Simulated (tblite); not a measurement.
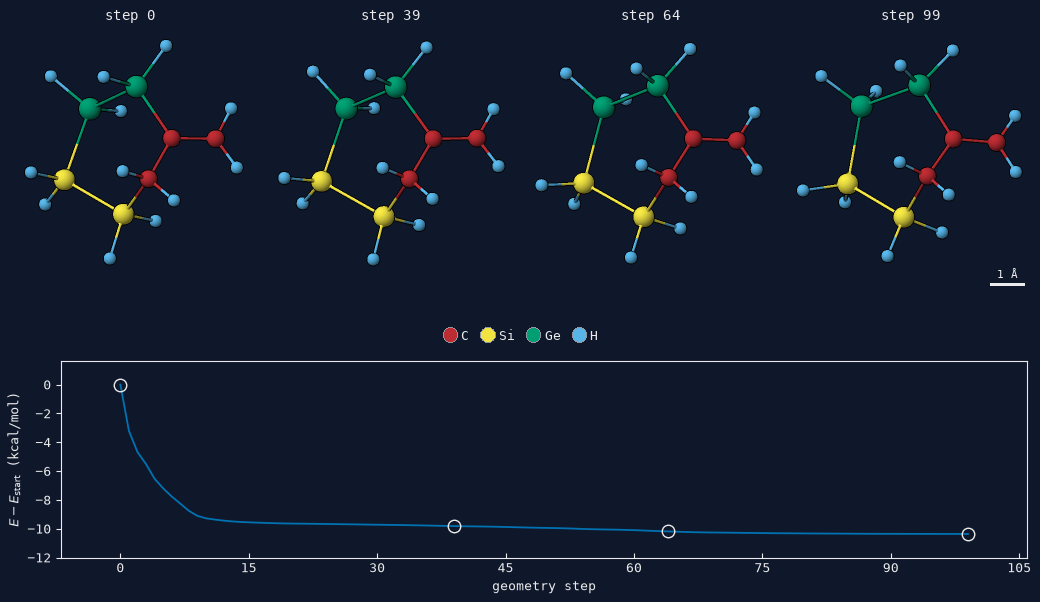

Frames of a relaxation of C₃H₁₂Ge₂Si₂, marked on the history of the run. A ball-and-stick model, seen from a free direction.

Theory: GFN2-xTB geometry optimisation, gas phase (tblite 0.8.0). 

> Describe the path.

The energy falls by 10.4 kcal/mol in 99 geometry steps. The largest moves after the best rigid fit, 0.96 Å, are those of H atoms. Largest moves by element: H 0.96 Å, Ge 0.33 Å, Si 0.31 Å, C 0.14 Å. Near-neighbour distances that change, for instance: Si–Si 2.228 → 2.330 Å, C–Si 1.852 → 1.919 Å, Ge–H 1.565 → 1.517 Å, C–Ge 1.924 → 1.968 Å. Among the angles between lasting bonds that change: H–Ge–H 110.4° → 100.3°, H–Ge–H 112.4° → 103.9°, Si–Si–H 105.5° → 113.0°. Among other motions, torsion angles change about Ge–Si by about 35°, Si–Si by about 30°, Ge–Ge by about 25°. From step 0 to 39: an H atom moves most (0.31 Å), energy −9.82 kcal/mol. From step 39 to 64: H atoms move most (0.41 Å), energy −0.37 kcal/mol. From step 64 to 99: H atoms move most (0.39 Å), energy −0.18 kcal/mol.

```csv
step,"E − E(0), kcal/mol"
0,0.00
1,-3.21
2,-4.68
3,-5.52
4,-6.53
5,-7.20
6,-7.76
7,-8.26
8,-8.75
9,-9.11
10,-9.27
15,-9.55
19,-9.63
24,-9.67
29,-9.71
33,-9.74
38,-9.80
43,-9.85
47,-9.91
52,-9.97
57,-10.05
62,-10.14
66,-10.22
71,-10.27
76,-10.31
80,-10.32
85,-10.34
90,-10.35
94,-10.36
99,-10.36
```

Timing: the GFN2-xTB geometry optimisation behind this (19 atoms in its input) needed 1.9 s of wall time on one thread of Arm Neoverse N1, with a peak memory of 0.18 GiB. The host was shared, so the time is rough.
